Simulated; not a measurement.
FH3O2Si···H2

```xyz
9

Si   -0.3062   -0.4676   -0.2676
F    -0.2278    0.3308    1.1674
O     1.1957   -0.8564   -0.8235
H     1.7260   -0.1313   -1.1786
O    -1.0272    0.5646   -1.3488
H    -1.7352    1.1250   -1.0066
H    -1.0276   -1.7277   -0.0150
H     1.9110    2.2328    2.3056
H     1.3703    1.7439    2.0743
```

Method: RKS CAM-B3LYP-D4/cc-pVDZ.

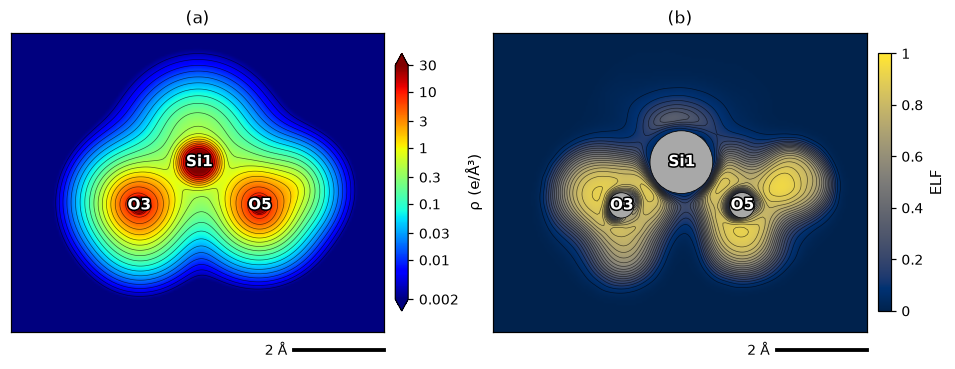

Figure 1. (a) electron density; (b) electron localisation function on the plane of atoms O3, Si1 and O5. Grey discs cover the atomic cores in the ELF map.

Q: Describe what can be read from this map.

A: The section cuts through Si and O sites. Si–O (1.65 Å): ρ at the midpoint is about 1.1 e/Å³; the ELF peaks at about 0.85 between the atoms, as expected for a polar covalent bond. The ELF also peaks beside O5 and O3, away from the bonds: lone-pair regions.

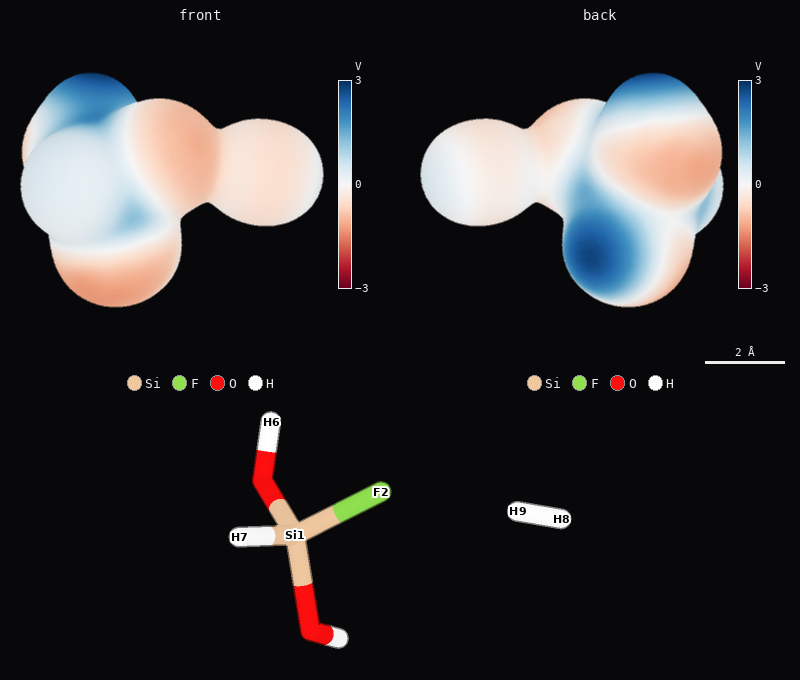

Figure 2. The electrostatic potential painted on the density surface at 0.002 e/bohr³, seen from the front and from behind; the colour scale runs from red (negative) to blue (positive). The bare structure is drawn below in the same view.

Q: Which sites attract a positive test charge, and which a negative one?

A: A positive charge is drawn to the negative regions and a negative charge to the positive ones. The most negative region (about −1.2 V, or −28 kcal/mol for a unit charge) lies over O3, the most positive (about +2.8 V, or +65 kcal/mol for a unit charge) over H4 and H6. O3 is a likely acceptor of a hydrogen bond.

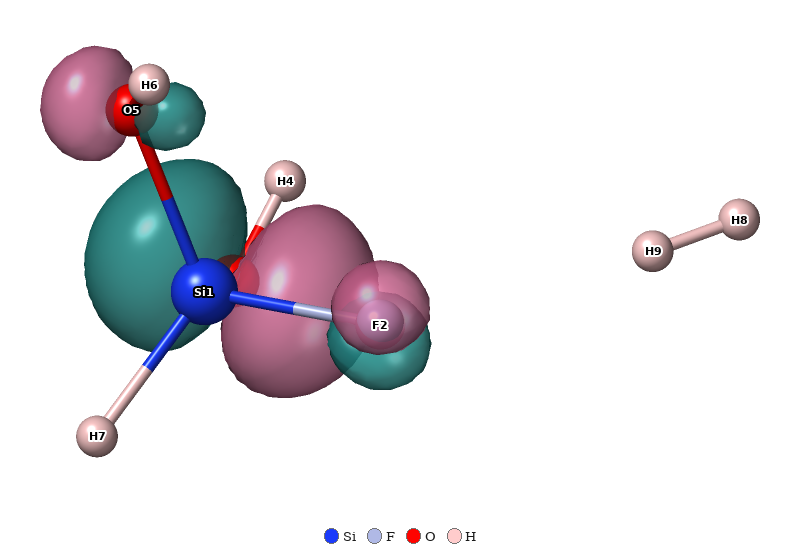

Figure 3. The HOMO−1 at ±0.2 Å⁻³ᐟ² (teal and pink are the two phases), seen from one side.

Q: Describe this orbital and give its energy.

A: It lies mainly on O3 (about 70 %), F2 (about 5 %) and O5 (about 5 %); largely a lone pair of O3. Its energy is −11.11 eV.

Time and hardware: the CAM-B3LYP-D4/cc-pVDZ relaxation behind this (9 atoms in its input) took 62 s of wall time on 2 threads of Arm Neoverse V1, with a peak memory of 0.19 GiB. Command: `dft run input.yaml --threads 2 --pin off --max-ram 3072MiB --backend cpu --events-out ev --progress --plain --runs-dir out`. The host was shared, so the time is rough. The program was a development build.
